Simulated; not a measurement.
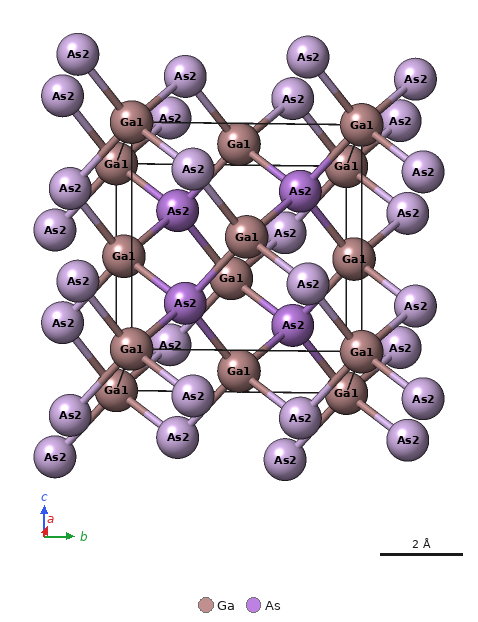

Figure 1. The input geometry (ball-and-stick view of the cell 4 times as large as that of the calculation, set on its symmetry axes, seen at an oblique angle; neighbours outside the cell are drawn fainter; atoms are numbered from 1 in the order of the input). An atom can appear more than once, as a periodic image.

# Single-point calculation, with input and output: GaAs

System: GaAs (2 atoms in the cell).
Method: DFT PBEsol, scalar-relativistic, plane waves, PAW, no spin polarisation.

It belongs to a series of runs on one base structure; here: volume × 1.024 of the coarse rest volume. Figures and captions count atoms from 1; the log counts them from 0 in places.

## Input file
```yaml
crystal:
  lattice:
    - [0.0, 2.8453, 2.8453]
    - [2.8453, 0.0, 2.8453]
    - [2.8453, 2.8453, 0.0]
  atoms:
    - { symbol: Ga, position: [0.0, 0.0, 0.0] }
    - { symbol: As, position: [0.25, 0.25, 0.25] }
basis:
  ecutwfc: 420
kpoints:
  mp_grid: { grid: [12, 12, 12] }
hamiltonian:
  xc: pbesol
scf:
  occupations: { method: gaussian, width: 0.02 }
output:
  forces: true
  stress: true
  eigenvalues: true
```

Machine: 1 thread of Arm Neoverse V2, 128 GiB of memory available, shared host.

Command:
```bash
dft run input.yaml --threads 1 --pin off --max-ram 1228MiB --backend cpu --events-out ev --progress --plain --runs-dir out
```

## Log
```
Engine: dft, aarch64-unknown-linux-gnu
Pseudopotentials: kind: paw
Pseudopotential: Ga, paw, valence charge 13, recommended cutoff 420 eV (normal), Ga.paw
Pseudopotential: As, paw, valence charge 15, recommended cutoff 420 eV (normal), As.paw
Functional definition: PBEsol
  exchange = pbesol_x
  correlation = pbesol_c
Crystal: 2 atoms, lattice volume = 46.070 Å³
Basis set: ecut = 420 eV, 893 PW (Γ), exchange–correlation on 54×54×54 points (8 copies of the dense FFT grid, shifted against one another)
Bands: 18, of which v1, the nominal top of the filled ones, is band 14 counted from 1 (13 counted from 0)
Symmetry: 24 space group operations
Space group: F-43m (ITA 216), of the structure as read, at distance tolerance 3.6e-5 Å
k-points: 72 of 1728 (time reversal used)
Non-local potential: Ga, projectors of the file, l = 0: 2, l = 1: 2, l = 2: 3, l = 3: 1
Non-local potential: As, projectors of the file, l = 0: 2, l = 1: 2, l = 2: 3, l = 3: 1
PAW form: soft (Blöchl's): semilocal exchange-correlation on the pseudo side does not see the compensation charge
PAW frozen core: Ga, regenerated for the run's functional, and the local potential with it (the file was generated under x = pbe(κ = 0.804, μ = 0.2195149727645171), c = pbe(β = 0.06672455060314922))
PAW frozen core: As, regenerated for the run's functional, and the local potential with it (the file was generated under x = pbe(κ = 0.804, μ = 0.2195149727645171), c = pbe(β = 0.06672455060314922))
PAW one-centre angular grid: Ga, 590 points (default); XC on 64 Gauss nodes
PAW one-centre angular grid: As, 590 points (default); XC on 64 Gauss nodes
Initial density: superposition of atomic densities (neutral atoms: chi_scale 0, normalization atom), corrected by the library's trained network
Initial wavefunctions: pseudopotential atomic-orbital guess
Functional: x = pbesol(κ = 0.804, μ = 0.12345679012345678), c = pbesol(β = 0.046)
SCF iter   1: F=—  HF=-8556.860366 eV  |F-HF|=—  |Δ(HF+E_count)|=         —  Δρ=3.43e-3  dr2=8.74e-3  ethr=1.77e-3  ⟨swp⟩=6.0  Hψ=6027  notcnv=0
preconditioner: auto → none  [insulator: Δε(μ)=0.285 eV  Ē_g=15.307 eV  σ=0.020 eV  W_gap=1.00  n_scr=14 (ndim 8)  ℏωp=23.2 eV  f_vac=0.095  D(μ)=0.00/eV (n_scr^D=0)  ε∞_Penn≈3.3]
SCF iter   2: F=—  HF=-8556.857225 eV  |F-HF|=—  |Δ(HF+E_count)|=   3.14e-3  Δρ=1.18e-3  dr2=6.12e-4  ethr=3.12e-5  ⟨swp⟩=2.2  Hψ=2512  notcnv=0
SCF iter   3: F=—  HF=-8556.857266 eV  |F-HF|=—  |Δ(HF+E_count)|=   4.10e-5  Δρ=4.45e-4  dr2=9.66e-5  ethr=2.19e-6  ⟨swp⟩=2.0  Hψ=2156  notcnv=0
SCF iter   4: F=—  HF=-8556.857268 eV  |F-HF|=—  |Δ(HF+E_count)|=   1.79e-6  Δρ=2.13e-4  dr2=1.31e-5  ethr=3.45e-7  ⟨swp⟩=2.0  Hψ=1944  notcnv=0
SCF iter   5: F=—  HF=-8556.857274 eV  |F-HF|=—  |Δ(HF+E_count)|=   5.67e-6  Δρ=3.85e-5  dr2=3.92e-7  ethr=4.68e-8  ⟨swp⟩=2.0  Hψ=1944  notcnv=0
SCF iter   6: F=-8556.857274 eV  HF=-8556.857274 eV  |F-HF|=1.65e-9  |Δ(HF+E_count)|=   3.79e-7  Δρ=3.87e-6  dr2=4.64e-9  ethr=3.57e-10  ⟨swp⟩=5.0  Hψ=5619  notcnv=0
SCF 1 converged in 6 iterations: F = -8556.857274 eV  dr2 = 4.64e-9
  greatest PAW one-centre occupation: 0.999 electrons in one spin orbital (limit 2), on the As atom at site 1 (counted from 0), in its partial waves of l = 2
SCF converged after 6 iterations
Free energy (F): -8556.857274 eV
Harris-Foulkes:  -8556.857274 eV  (|F-HF|=1.65e-9)
Internal energy: -8556.857274 eV  (E = F + TS)
E sigma→0 (E₀):  -8556.857274 eV
Fermi energy:    7.936670 eV
--- Per-component energies (eV) ---
  E_band       = -322.550209
  E_kinetic    = 218.883724
  E_local      = -3947.176994  (includes V_loc(G=0)·N_el)
  E_nonlocal   = -242.301541
  E_hartree    = 1982.889241
  E_xc         = -146.974753
  E_vxc        = -137.077434  (∫ρ·V_xc dr)
  E_paw        = -3742.778037  (= ΣΔE_a)
  E_vpaw       = -180.660284  (= ΣTr[D̂ρ^β])
  E_aug_tail   = -0.000104  (compensation charges beyond the density's cutoff)
  E_ewald      = -2681.228216
  E_core_change = 1.829407  (= ΣΔE_core)
  E_smearing   = -0.000000  (= −TS)
  E_closure    = 0.000000  (closes the sum)
  Σ components = -8556.857274   (vs F -8556.857274, Δ=0.00e0)
--- Forces (eV/Å), atoms counted from 1 ---
  atom   1  Ga     0.00000000     0.00000000    -0.00000000
  atom   2  As    -0.00000000     0.00000000     0.00000000
  max |Σ_I F_I| component: 2.04e-16 eV/Å
--- Stress (GPa, compression-positive) ---
       -1.102751       0.000000      -0.000000
        0.000000      -1.102751       0.000000
       -0.000000       0.000000      -1.102751
  P = ⅓ Tr σ = -1.1028 GPa (-11.028 kbar)
--- Band table (eV; the first three rows and the last of 72) ---
  k-point 0: bands = ["-27.3625", "-27.3625", "-27.3625", "-27.3532", "-27.3532", "-6.9617", "-6.9617", "-6.9617", "-6.8870", "-6.8870", "-4.8269", "7.7867", "7.7867", "7.7867", "8.0852", "11.4826", "11.4826", "11.4826"]
  k-point 1: bands = ["-27.3625", "-27.3625", "-27.3625", "-27.3532", "-27.3532", "-6.9676", "-6.9602", "-6.9602", "-6.8872", "-6.8872", "-4.7471", "6.5219", "7.6760", "7.6760", "8.9926", "11.6123", "11.6478", "11.6478"]
  k-point 2: bands = ["-27.3624", "-27.3623", "-27.3623", "-27.3532", "-27.3532", "-6.9829", "-6.9561", "-6.9561", "-6.8872", "-6.8872", "-4.5146", "5.0543", "7.4152", "7.4152", "9.2844", "12.0182", "12.0182", "12.3432"]
  k-point 71: bands = ["-27.3622", "-27.3619", "-27.3608", "-27.3533", "-27.3527", "-7.0556", "-6.9322", "-6.9199", "-6.8972", "-6.8836", "-2.3469", "1.2229", "4.3107", "4.5021", "12.2904", "12.4068", "13.0709", "13.7313"]
```

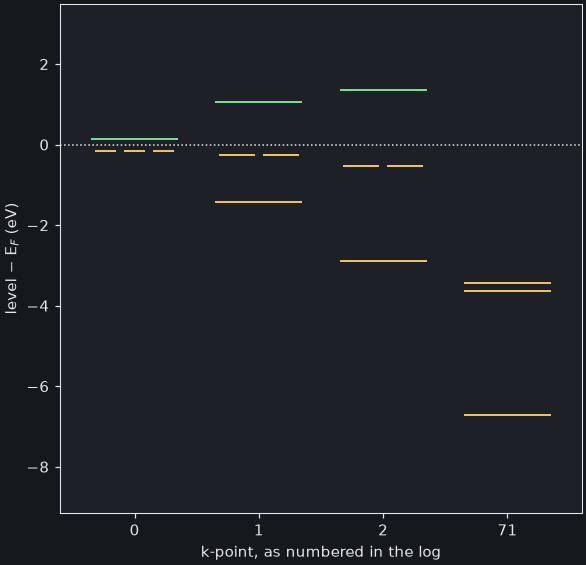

Figure 2. Kohn–Sham levels near the Fermi level (dotted) at the few k-points that the log prints; levels within 0.02 eV of each other stand side by side. Among these points the highest filled and lowest empty levels are 0.30 eV apart, which is the gap on the mesh.

## Summary

- outcome: converged
- space group (tolerance 0.01 Å): F-43m (216)
- electrons treated: 28
- free energy: −8556.8573 eV
- Fermi energy: 7.937 eV
- gap on the k-point mesh: 0.30 eV
- pressure: −1.10 GPa
- largest force (length of the vector): under 0.001 eV/Å
- wall time: 5.3 s
- peak memory: 0.35 GiB
